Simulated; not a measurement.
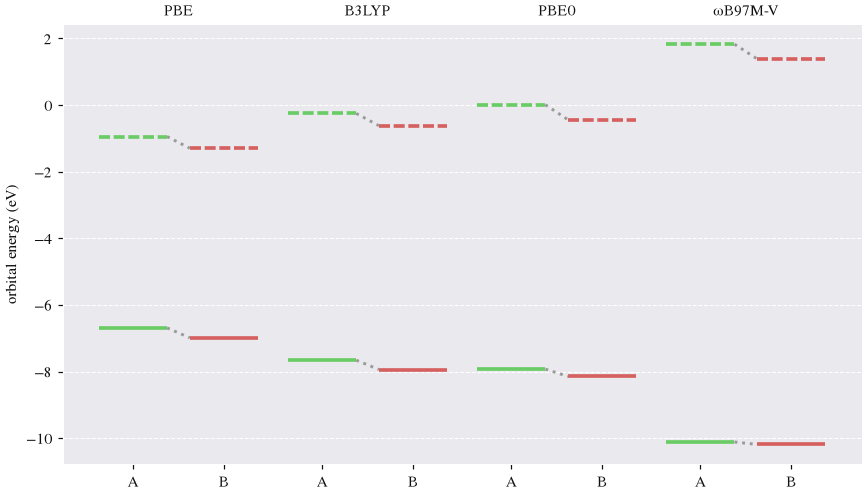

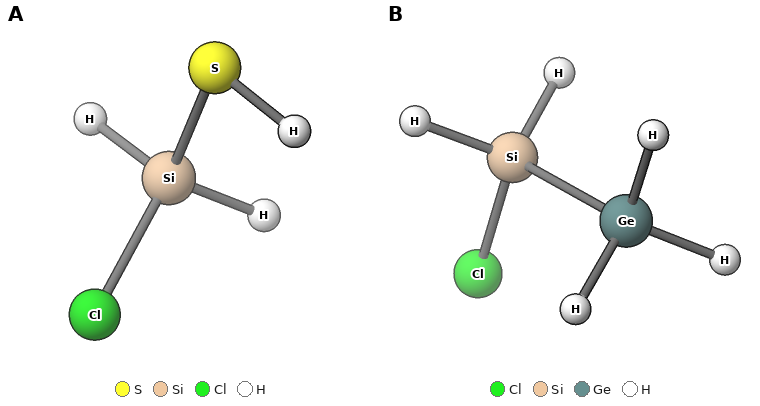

One change: A, SiH₃SCl (SMILES S[SiH2]Cl), becomes B, GeSiH₅Cl (SMILES Cl[SiH2][GeH3]). SH on Si is replaced by GeH₃. HOMO (solid) and LUMO (dashed) computed in def2-TZVPP at PBE0-D4/def2-TZVP geometries, both minima by their frequencies, gas phase. Empty levels above zero depend strongly on the basis.

Question: What does the change do to HOMO and LUMO?

Answer: PBE: the HOMO falls by 0.30 eV, the LUMO falls by 0.35 eV, and the separation goes from 5.75 to 5.69 eV. B3LYP: the HOMO falls by 0.28 eV, the LUMO falls by 0.37 eV, and the separation goes from 7.41 to 7.32 eV. PBE0: the HOMO falls by 0.22 eV, the LUMO falls by 0.45 eV, and the separation goes from 7.94 to 7.71 eV. ωB97M-V: the HOMO falls by 0.07 eV, the LUMO falls by 0.44 eV, and the separation goes from 11.94 to 11.58 eV.

Question: Do the functionals agree on the effect?

Answer: They agree on the direction for both levels; the HOMO shift lies between −0.30 and −0.07 eV and the LUMO shift between −0.45 and −0.35 eV, while the separations themselves differ by up to 6.2 eV between functionals.
